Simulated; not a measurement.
# F on Ag(111): change of the work function, part 2 of 4

How does F on the fcc site change the work function of Ag(111) as the layer fills?

Plane-wave DFT, PBE, built-in PAW.

So far, work function, upper face (eV): step 2 (the clean slab) 4.47.

### 3. The covered slab, k-mesh 4×4×1, coverage 0.111 ML

System of this step: Ag36F (F/Ag(111)). The cell holds 37 atoms: 36 Ag and 1 F. Its edges and angles: a = 8.676 Å, b = 8.676 Å, c = 26.403 Å, α = 90.0°, β = 90.0°, γ = 60.0°. Vacuum lies along c.

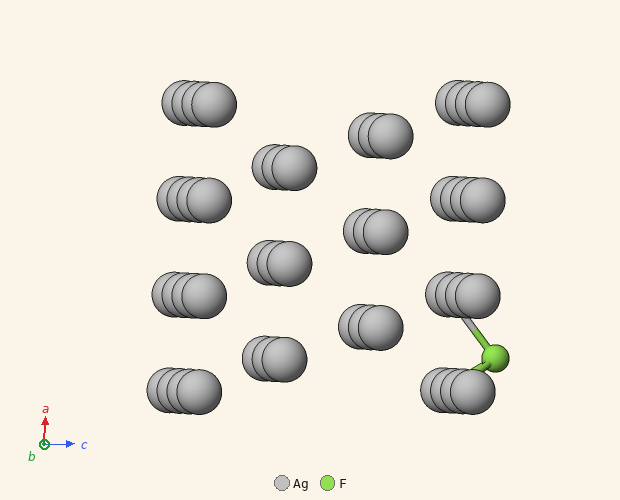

The cell of this step (silver light grey, fluorine green). Bonds to atoms that aren't drawn are left out. Some periodic images of atoms are drawn too.

The clean slab as it ended is repeated in the plane and the adsorbate is set on one face; the cell's size fixes the coverage, and the k-mesh shrinks with it to keep the sampling density about even. Adsorbate and upper layers relax, since the dipole depends on the height.

input.yaml

```yaml
crystal:
  lattice:
    - [8.6762002052, 1.0e-10, 0.0]
    - [4.3381001025, 7.5138097861, 0.0]
    - [0.0, 0.0, 26.4025630098]
  atoms:
    - { symbol: Ag, position: [0.0, 0.0, 0.3408759974] }
    - { symbol: Ag, position: [0.1111111111, 0.1111111111, 0.4303128676] }
    - { symbol: Ag, position: [0.2222222222, 0.2222222222, 0.5207844035] }
    - { symbol: Ag, position: [0.0, 0.0, 0.6121088037] }
    - { symbol: Ag, position: [0.0, 0.3333333333, 0.3408759974] }
    - { symbol: Ag, position: [0.1111111111, 0.4444444444, 0.4303128676] }
    - { symbol: Ag, position: [0.2222222222, 0.5555555556, 0.5207844035] }
    - { symbol: Ag, position: [0.0, 0.3333333333, 0.6121088037] }
    - { symbol: Ag, position: [0.0, 0.6666666667, 0.3408759974] }
    - { symbol: Ag, position: [0.1111111111, 0.7777777778, 0.4303128676] }
    - { symbol: Ag, position: [0.2222222222, 0.8888888889, 0.5207844035] }
    - { symbol: Ag, position: [0.0, 0.6666666667, 0.6121088037] }
    - { symbol: Ag, position: [0.3333333333, 0.0, 0.3408759974] }
    - { symbol: Ag, position: [0.4444444444, 0.1111111111, 0.4303128676] }
    - { symbol: Ag, position: [0.5555555556, 0.2222222222, 0.5207844035] }
    - { symbol: Ag, position: [0.3333333333, 0.0, 0.6121088037] }
    - { symbol: Ag, position: [0.3333333333, 0.3333333333, 0.3408759974] }
    - { symbol: Ag, position: [0.4444444444, 0.4444444444, 0.4303128676] }
    - { symbol: Ag, position: [0.5555555556, 0.5555555556, 0.5207844035] }
    - { symbol: Ag, position: [0.3333333333, 0.3333333333, 0.6121088037] }
    - { symbol: Ag, position: [0.3333333333, 0.6666666667, 0.3408759974] }
    - { symbol: Ag, position: [0.4444444444, 0.7777777778, 0.4303128676] }
    - { symbol: Ag, position: [0.5555555556, 0.8888888889, 0.5207844035] }
    - { symbol: Ag, position: [0.3333333333, 0.6666666667, 0.6121088037] }
    - { symbol: Ag, position: [0.6666666667, 0.0, 0.3408759974] }
    - { symbol: Ag, position: [0.7777777778, 0.1111111111, 0.4303128676] }
    - { symbol: Ag, position: [0.8888888889, 0.2222222222, 0.5207844035] }
    - { symbol: Ag, position: [0.6666666667, 0.0, 0.6121088037] }
    - { symbol: Ag, position: [0.6666666667, 0.3333333333, 0.3408759974] }
    - { symbol: Ag, position: [0.7777777778, 0.4444444444, 0.4303128676] }
    - { symbol: Ag, position: [0.8888888889, 0.5555555556, 0.5207844035] }
    - { symbol: Ag, position: [0.6666666667, 0.3333333333, 0.6121088037] }
    - { symbol: Ag, position: [0.6666666667, 0.6666666667, 0.3408759974] }
    - { symbol: Ag, position: [0.7777777778, 0.7777777778, 0.4303128676] }
    - { symbol: Ag, position: [0.8888888889, 0.8888888889, 0.5207844035] }
    - { symbol: Ag, position: [0.6666666667, 0.6666666667, 0.6121088037] }
    - { symbol: F, position: [0.1111111111, 0.1111111111, 0.6591240026] }
kpoints:
  mp_grid: { grid: [4, 4, 1] }
hamiltonian:
  xc: pbe
scf:
  occupations: { method: fermi_dirac, width: 0.1 }
  convergence: { dr2_threshold: 1.0e-08 }
efield:
  axis: 3
  dipole_correction: true
  ramp_position: 0.97
  ramp_width: 0.06
relax:
  f_tol: 0.02
  max_steps: 60
  constraints:
    - { sites: [0, 1, 4, 5, 8, 9, 12, 13, 16, 17, 20, 21, 24, 25, 28, 29, 32, 33] }
output:
  write_potential: true
  write_density: true
  volumetric_format: npy
```

Launch:

```console
dft run input.yaml --threads 4 --pin off --max-ram 16384MiB --backend cpu --events-out ev --progress --plain --runs-dir out
```

Numbers of over 12 decimals in the logs are rounded to 6 here.

Log:

```text
[...]
Crystal: 37 atoms, lattice volume = 1721.218 Å³
Basis set: ecut = 420 eV, 33731 PW (Γ), exchange–correlation on 120×120×360 points (8 copies of the dense FFT grid, shifted against one another)
Bands: 415, of which v1, the nominal top of the filled ones, is band 346 counted from 1 (345 counted from 0)
Symmetry: 6 space group operations
[...]
k-points: 4 of 16 (time reversal used)
[...]
SCF iter   1: F=—  HF=-274061.222098 eV  |F-HF|=—  |Δ(HF+E_count)|=         —  Δρ=1.35e-3  dr2=1.75e-1  ethr=1.77e-3  p=-0.064 e·Å  D=-6.73e-3 V/Å  ΔV_dip=0.18 eV  dr2_dipole=1.92e-2  V_vac-E_F(+/−)=4.59/4.41 eV  ⟨swp⟩=6.5  Hψ=6519  notcnv=0  defer=130
[...]
SCF iter   9: F=-274061.259923 eV  HF=-274061.259923 eV  |F-HF|=5.41e-9  |Δ(HF+E_count)|=   5.47e-8  Δρ=4.06e-7  dr2=3.21e-9  ethr=1.45e-12  p=-0.059 e·Å  D=-6.22e-3 V/Å  ΔV_dip=0.16 eV  dr2_dipole=1.12e-10  V_vac-E_F(+/−)=4.66/4.50 eV  ⟨swp⟩=8.0  Hψ=9604  notcnv=0
SCF 1 converged in 9 iterations: F = -274061.259923 eV  dr2 = 3.21e-9
[...]
relax step   1: F+E_penalty+E_count = -274061.25992283 eV  Δ(F+E_penalty+E_count) = +0.000e0 eV  max|allowed force component| = 3.493e0 eV/Å  Δτ_max = 0.0000 Å  (9 SCF iters, accepted)
[...]
SCF iter   9: F=-274061.804881 eV  HF=-274061.804881 eV  |F-HF|=6.90e-8  |Δ(HF+E_count)|=   1.03e-7  Δρ=3.60e-7  dr2=2.13e-9  ethr=1.45e-12  p=-0.116 e·Å  D=-1.22e-2 V/Å  ΔV_dip=0.32 eV  dr2_dipole=8.28e-11  V_vac-E_F(+/−)=4.82/4.50 eV  ⟨swp⟩=8.0  Hψ=9551  notcnv=0
SCF 2 converged in 9 iterations: F = -274061.804881 eV  dr2 = 2.13e-9
relax step   2: F+E_penalty+E_count = -274061.80488093 eV  Δ(F+E_penalty+E_count) = -5.450e-1 eV  max|allowed force component| = 1.102e0 eV/Å  Δτ_max = 0.1206 Å  (9 SCF iters, accepted)
SCF iter   1: F=—  HF=-274061.921240 eV  |F-HF|=—  |Δ(HF+E_count)|=         —  Δρ=1.25e-3  dr2=4.53e-2  ethr=4.87e-5  p=-0.116 e·Å  D=-1.22e-2 V/Å  ΔV_dip=0.32 eV  dr2_dipole=7.26e-3  V_vac-E_F(+/−)=4.83/4.50 eV  ⟨swp⟩=6.0  Hψ=5156  notcnv=0  defer=112
[...]
SCF iter   8: F=-274061.907390 eV  HF=-274061.907390 eV  |F-HF|=5.31e-8  |Δ(HF+E_count)|=   2.61e-8  Δρ=4.60e-7  dr2=3.12e-9  ethr=1.45e-12  p=-0.164 e·Å  D=-1.72e-2 V/Å  ΔV_dip=0.45 eV  dr2_dipole=3.47e-11  V_vac-E_F(+/−)=4.95/4.50 eV  ⟨swp⟩=7.0  Hψ=11004  notcnv=0
SCF 3 converged in 8 iterations: F = -274061.907390 eV  dr2 = 3.12e-9
relax step   3: F+E_penalty+E_count = -274061.90738999 eV  Δ(F+E_penalty+E_count) = -1.025e-1 eV  max|allowed force component| = 3.770e-1 eV/Å  Δτ_max = 0.1219 Å  (8 SCF iters, accepted)
[...]
relax step   4: F+E_penalty+E_count = -274061.93180042 eV  Δ(F+E_penalty+E_count) = -2.441e-2 eV  max|allowed force component| = 3.210e-2 eV/Å  Δτ_max = 0.1161 Å  (8 SCF iters, accepted)
SCF iter   1: F=—  HF=-274061.931968 eV  |F-HF|=—  |Δ(HF+E_count)|=         —  Δρ=1.39e-4  dr2=2.95e-4  ethr=6.11e-7  p=-0.205 e·Å  D=-2.15e-2 V/Å  ΔV_dip=0.57 eV  dr2_dipole=1.37e-5  V_vac-E_F(+/−)=5.07/4.50 eV  ⟨swp⟩=5.0  Hψ=4422  notcnv=0  defer=164
[...]
SCF iter   6: F=-274061.932161 eV  HF=-274061.932161 eV  |F-HF|=3.03e-8  |Δ(HF+E_count)|=   1.14e-7  Δρ=5.19e-7  dr2=4.09e-9  ethr=1.45e-12  p=-0.202 e·Å  D=-2.12e-2 V/Å  ΔV_dip=0.56 eV  dr2_dipole=5.67e-11  V_vac-E_F(+/−)=5.06/4.50 eV  ⟨swp⟩=9.0  Hψ=9855  notcnv=0
SCF 5 converged in 6 iterations: F = -274061.932161 eV  dr2 = 4.09e-9
[...]
relax step   5: F+E_penalty+E_count = -274061.93216076 eV  Δ(F+E_penalty+E_count) = -3.603e-4 eV  max|allowed force component| = 2.374e-3 eV/Å  Δτ_max = 0.0108 Å  (6 SCF iters, accepted)
NSCF: frozen V_eff on 4 k-points
[...]
WARN: The output density's exchange-correlation potential varies sharply where the density is thin. Do not read a vacuum level from v_tot or v_xc, or from such a field of the output density. On a cell that repeats whose density bears no net charge and no dipole along the vacuum's axis use v_es (v_loc + v_h of the components); under efield.dipole_correction with no amplitude use v_es + v_field, which holds any externa [...]
SCF converged after 6 iterations
Free energy (F): -274061.932161 eV
[...]
Internal energy: -274061.602755 eV  (E = F + TS)
E sigma→0 (E₀):  -274061.767458 eV
Entropy (-TS):   -0.329406 eV (-8.903 meV/atom)
Fermi energy:    3.184135 eV
Dipole field:    D = -0.021203 V/Å  (p = -0.201684 e·Å, saw-weighted, corrected)
Work function:   Φ+ = 5.0594 eV   Φ− = 4.4996 eV
[...]
--- Forces (eV/Å), atoms counted from 1 ---
  atom   1  Ag    -0.00340648    -0.00196673    -0.15693394
  atom   2  Ag     0.00000000     0.00000000     0.16218204
  atom   3  Ag     0.00067641     0.00039053     0.00128042
  atom   4  Ag     0.00081422     0.00047009    -0.00182746
  atom   5  Ag    -0.00000000     0.00393347    -0.15693394
  atom   6  Ag    -0.00445420    -0.00611714     0.12786430
  atom   7  Ag     0.00182560    -0.00105401     0.00237372
  atom   8  Ag     0.00000000    -0.00094018    -0.00182746
  atom   9  Ag     0.00137461    -0.00079363    -0.12877519
  atom  10  Ag     0.00307050     0.00691602     0.12786430
  atom  11  Ag     0.00000000    -0.00078105     0.00128042
  atom  12  Ag     0.00125655    -0.00072547     0.00166917
  atom  13  Ag     0.00340648    -0.00196673    -0.15693394
  atom  14  Ag    -0.00752470    -0.00079888     0.12786430
  atom  15  Ag    -0.00000000     0.00210802     0.00237372
  atom  16  Ag    -0.00081422     0.00047009    -0.00182746
  atom  17  Ag    -0.00138144    -0.00079757    -0.14193187
  atom  18  Ag     0.00000000     0.00000000     0.10768470
  atom  19  Ag    -0.00182560    -0.00105401     0.00237372
  atom  20  Ag     0.00160425     0.00092621    -0.00101696
  atom  21  Ag    -0.00000000     0.00159514    -0.14193187
  atom  22  Ag    -0.00307050     0.00691602     0.12786430
  atom  23  Ag    -0.00126781     0.00073197     0.00136317
  atom  24  Ag     0.00000000    -0.00185243    -0.00101696
  atom  25  Ag    -0.00000000     0.00158726    -0.12877519
  atom  26  Ag     0.00752470    -0.00079888     0.12786430
  atom  27  Ag    -0.00067641     0.00039053     0.00128042
  atom  28  Ag    -0.00000000     0.00145094     0.00166917
  atom  29  Ag     0.00138144    -0.00079757    -0.14193187
  atom  30  Ag     0.00445420    -0.00611714     0.12786430
  atom  31  Ag     0.00000000    -0.00146395     0.00136317
  atom  32  Ag    -0.00160425     0.00092621    -0.00101696
  atom  33  Ag    -0.00137461    -0.00079363    -0.12877519
  atom  34  Ag     0.00000000     0.00000000     0.23547390
  atom  35  Ag     0.00126781     0.00073197     0.00136317
  atom  36  Ag    -0.00125655    -0.00072547     0.00166917
  atom  37  F      0.00000000     0.00000000    -0.00114506
  max |Σ_I F_I| component: 1.54e-5 eV/Å
--- Band table (eV) ---
  k-point 0: bands = [... 342 lower, 1.6379, 2.3312, 2.7896, 2.7915, 2.7915, 2.9651, 2.9651, 3.2317, ... 65 higher]
  k-point 1: bands = [... 342 lower, 2.2226, 2.4797, 2.5295, 2.6210, 2.9023, 3.7270, 3.7666, 3.9354, ... 65 higher]
  k-point 2: bands = [... 342 lower, 2.9604, 2.9792, 3.1852, 3.2963, 3.3808, 3.6824, 3.7346, 3.7550, ... 65 higher]
  k-point 3: bands = [... 342 lower, 3.0316, 3.1359, 3.1676, 3.5967, 3.6203, 3.6831, 3.7684, 3.8136, ... 65 higher]
--- Relaxed structure (5 steps of the walk, 5 accepted, 0 SCFs on fresh bases) ---
  F+E_penalty+E_count = -274061.93216076 eV   max|allowed force component| = 2.374e-3 eV/Å
  atoms:
    - { symbol: Ag, position: [1.1111113280699718e-11, 1.1111113280699718e-11, 0.340876] }
    - { symbol: Ag, position: [0.111111, 0.111111, 0.4303128676] }
    - { symbol: Ag, position: [0.221738, 0.221738, 0.521566] }
    - { symbol: Ag, position: [-0.00443268, -0.00443268, 0.612839] }
    - { symbol: Ag, position: [1.1111084274872951e-11, 0.333333, 0.340876] }
    - { symbol: Ag, position: [0.111111, 0.444444, 0.4303128676] }
    - { symbol: Ag, position: [0.221887, 0.555723, 0.520294] }
    - { symbol: Ag, position: [-0.00443268, 0.342199, 0.612839] }
    - { symbol: Ag, position: [-2.2222224060897133e-11, 0.666667, 0.340876] }
    - { symbol: Ag, position: [0.111111, 0.777778, 0.4303128676] }
    - { symbol: Ag, position: [0.221738, 0.889857, 0.521566] }
    - { symbol: Ag, position: [0.00016689, 0.666583, 0.611564] }
    - { symbol: Ag, position: [0.333333, 1.1111113280699718e-11, 0.340876] }
    - { symbol: Ag, position: [0.444444, 0.111111, 0.4303128676] }
    - { symbol: Ag, position: [0.555723, 0.221887, 0.520294] }
    - { symbol: Ag, position: [0.342199, -0.00443268, 0.612839] }
    - { symbol: Ag, position: [0.333333, 0.333333, 0.340876] }
    - { symbol: Ag, position: [0.444444, 0.444444, 0.4303128676] }
    - { symbol: Ag, position: [0.555723, 0.555723, 0.520294] }
    - { symbol: Ag, position: [0.334525, 0.334525, 0.611243] }
    - { symbol: Ag, position: [0.333333, 0.666667, 0.340876] }
    - { symbol: Ag, position: [0.444444, 0.777778, 0.4303128676] }
    - { symbol: Ag, position: [0.553935, 0.889699, 0.521063] }
    - { symbol: Ag, position: [0.334525, 0.664283, 0.611243] }
    - { symbol: Ag, position: [0.666667, -2.2222204306928896e-11, 0.340876] }
    - { symbol: Ag, position: [0.777778, 0.111111, 0.4303128676] }
    - { symbol: Ag, position: [0.889857, 0.221738, 0.521566] }
    - { symbol: Ag, position: [0.666583, 0.00016689, 0.611564] }
    - { symbol: Ag, position: [0.666667, 0.333333, 0.340876] }
    - { symbol: Ag, position: [0.777778, 0.444444, 0.4303128676] }
    - { symbol: Ag, position: [0.889699, 0.553935, 0.521063] }
    - { symbol: Ag, position: [0.664283, 0.334525, 0.611243] }
    - { symbol: Ag, position: [0.666667, 0.666667, 0.340876] }
    - { symbol: Ag, position: [0.777778, 0.777778, 0.4303128676] }
    - { symbol: Ag, position: [0.889699, 0.889699, 0.521063] }
    - { symbol: Ag, position: [0.666583, 0.666583, 0.611564] }
    - { symbol: F, position: [0.111111, 0.111111, 0.672072] }
```

Elapsed: 13 min, on 4 threads of Arm Neoverse V1, shared host; peak memory 12 GiB; 39 min of CPU time.

This run has no spin polarisation although its electron count is odd.

The steps of the relaxation:

| step | energy less that of the first step (eV) | largest force component (eV/Å) |
| --- | --- | --- |
| 1 | 0.0000 | 3.4932 |
| 2 | -0.5450 | 1.1016 |
| 3 | -0.6475 | 0.3770 |
| 4 | -0.6719 | 0.0321 |
| 5 | -0.6722 | 0.0024 |

Forces are held to the 6 operations that the run works with; a distortion that breaks them can't arise in this run.

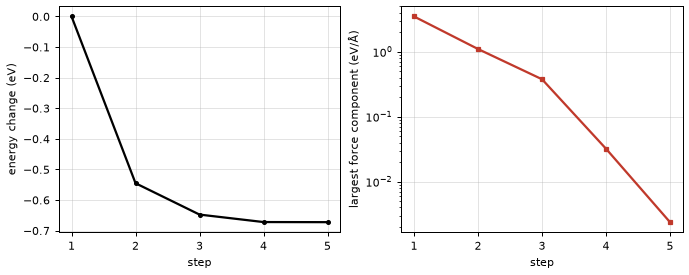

Energy and largest force along the relaxation.

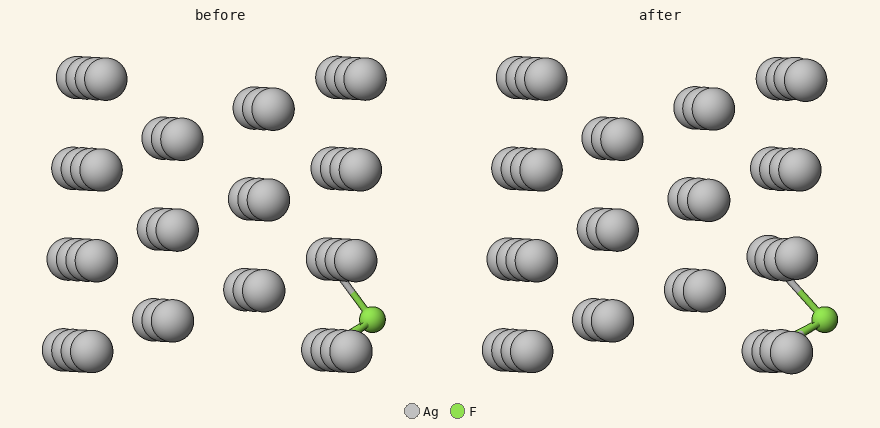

The structure before and after the relaxation, drawn at the same scale. Bonds to atoms that aren't drawn are left out.

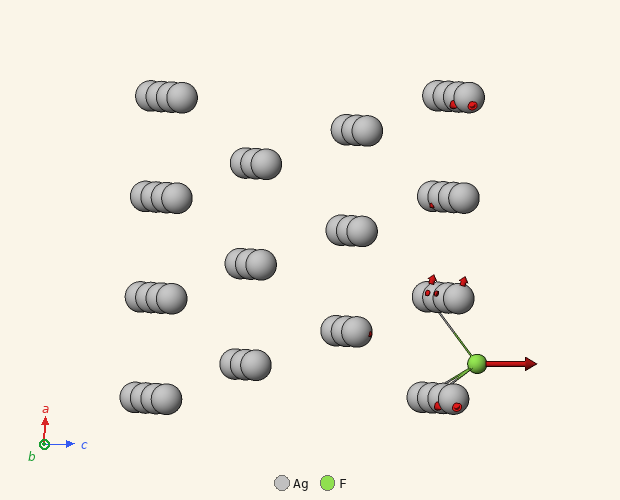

Displacements in the relaxation, exaggerated; the longest in the cell stands for 0.34 Å. Bonds to atoms that aren't drawn are left out. Some periodic images of atoms are drawn too.

The atoms that moved most (Å):

| atom | dx | dy | dz | length |
| --- | --- | --- | --- | --- |
| F37 | 0.000 | 0.000 | 0.342 | 0.342 |
| Ag4 | -0.058 | -0.033 | 0.019 | 0.069 |
| Ag8 | 0.000 | 0.067 | 0.019 | 0.069 |
| Ag16 | 0.058 | -0.033 | 0.019 | 0.069 |
| Ag32 | -0.016 | 0.009 | -0.023 | 0.029 |
| Ag24 | 0.000 | -0.018 | -0.023 | 0.029 |
| Ag20 | 0.016 | 0.009 | -0.023 | 0.029 |
| Ag3 | -0.006 | -0.004 | 0.021 | 0.022 |

Final coordinates:

```cif
data_structure
_symmetry_space_group_name_H-M 'P 1'
_symmetry_Int_Tables_number 1
_cell_length_a 8.6762
_cell_length_b 8.6762
_cell_length_c 26.4026
_cell_angle_alpha 90.000
_cell_angle_beta 90.000
_cell_angle_gamma 60.000
_cell_volume 1721.22
loop_
_atom_site_label
_atom_site_type_symbol
_atom_site_fract_x
_atom_site_fract_y
_atom_site_fract_z
_atom_site_occupancy
Ag1 Ag 0.00000 0.00000 0.34088 1
Ag2 Ag 0.11111 0.11111 0.43031 1
Ag3 Ag 0.22174 0.22174 0.52157 1
Ag4 Ag 0.99557 0.99557 0.61284 1
Ag5 Ag 0.00000 0.33333 0.34088 1
Ag6 Ag 0.11111 0.44444 0.43031 1
Ag7 Ag 0.22189 0.55572 0.52029 1
Ag8 Ag 0.99557 0.34220 0.61284 1
Ag9 Ag 0.00000 0.66667 0.34088 1
Ag10 Ag 0.11111 0.77778 0.43031 1
Ag11 Ag 0.22174 0.88986 0.52157 1
Ag12 Ag 0.00017 0.66658 0.61156 1
Ag13 Ag 0.33333 0.00000 0.34088 1
Ag14 Ag 0.44444 0.11111 0.43031 1
Ag15 Ag 0.55572 0.22189 0.52029 1
Ag16 Ag 0.34220 0.99557 0.61284 1
Ag17 Ag 0.33333 0.33333 0.34088 1
Ag18 Ag 0.44444 0.44444 0.43031 1
Ag19 Ag 0.55572 0.55572 0.52029 1
Ag20 Ag 0.33452 0.33452 0.61124 1
Ag21 Ag 0.33333 0.66667 0.34088 1
Ag22 Ag 0.44444 0.77778 0.43031 1
Ag23 Ag 0.55393 0.88970 0.52106 1
Ag24 Ag 0.33452 0.66428 0.61124 1
Ag25 Ag 0.66667 0.00000 0.34088 1
Ag26 Ag 0.77778 0.11111 0.43031 1
Ag27 Ag 0.88986 0.22174 0.52157 1
Ag28 Ag 0.66658 0.00017 0.61156 1
Ag29 Ag 0.66667 0.33333 0.34088 1
Ag30 Ag 0.77778 0.44444 0.43031 1
Ag31 Ag 0.88970 0.55393 0.52106 1
Ag32 Ag 0.66428 0.33452 0.61124 1
Ag33 Ag 0.66667 0.66667 0.34088 1
Ag34 Ag 0.77778 0.77778 0.43031 1
Ag35 Ag 0.88970 0.88970 0.52106 1
Ag36 Ag 0.66658 0.66658 0.61156 1
F37 F 0.11111 0.11111 0.67207 1
```

This step gave:

| Item | Value |
| --- | --- |
| energy at zero smearing | -274061.7675 eV |
| work function, upper face | 5.059 eV |
| work function, lower face | 4.500 eV |
| dipole along the normal | -0.2017 e·Å |
| step between the vacuum levels | 0.5598 eV |

Running mean over 2.361 Å of the planar mean; the ramp of the sawtooth is left out. Electron's electrostatic potential energy less the Fermi level against z:

| z (Å) | electron's electrostatic potential energy less the Fermi level (eV) |
| --- | --- |
| 4 | 4.50 |
| 5 | 4.49 |
| 6 | 4.43 |
| 7 | 3.53 |
| 8 | -2.20 |
| 9 | -5.80 |
| 10 | -5.98 |
| 11 | -6.02 |
| 12 | -5.87 |
| 13 | -5.83 |
| 14 | -5.95 |
| 15 | -5.70 |
| 16 | -5.82 |
| 17 | -3.40 |
| 18 | 3.00 |
| 19 | 4.75 |
| 20 | 5.05 |
| 21 | 5.06 |
| 22 | 5.06 |
| 23 | 5.06 |

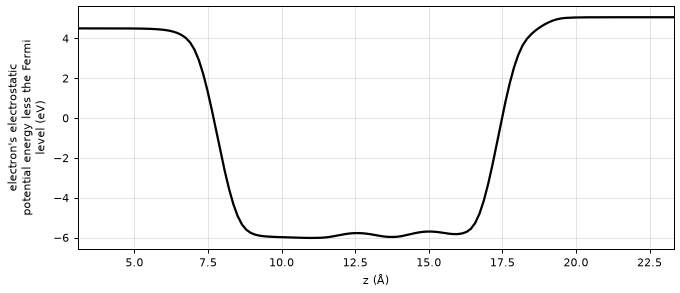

Electron's electrostatic potential energy less the Fermi level against z.

The relaxation took 5 steps and lowered the energy by 0.67 eV; the largest force on the free atoms ends at 0.0024 eV/Å.

The covered face has 5.06 eV, +0.59 eV against the clean one; the bare back face has moved by +0.05 eV, a measure of how thin the slab is.

(Continued in part 3 of 4.)

[Logs are printed without paths, hosts, clocks, repeated set-up lines and the standing remarks that a program may print on its own settings, such as how far it seeks lower states.]

[Hosts, paths, dates, database ids (printed as entryN), source tags and the programs' standing remarks are cut or masked in the printed files.]

[Maps of the electrostatic potential energy from the program leave out the sawtooth potential of an applied field or a dipole correction, so their vacuum need not be flat; planar profiles and work functions include it.]
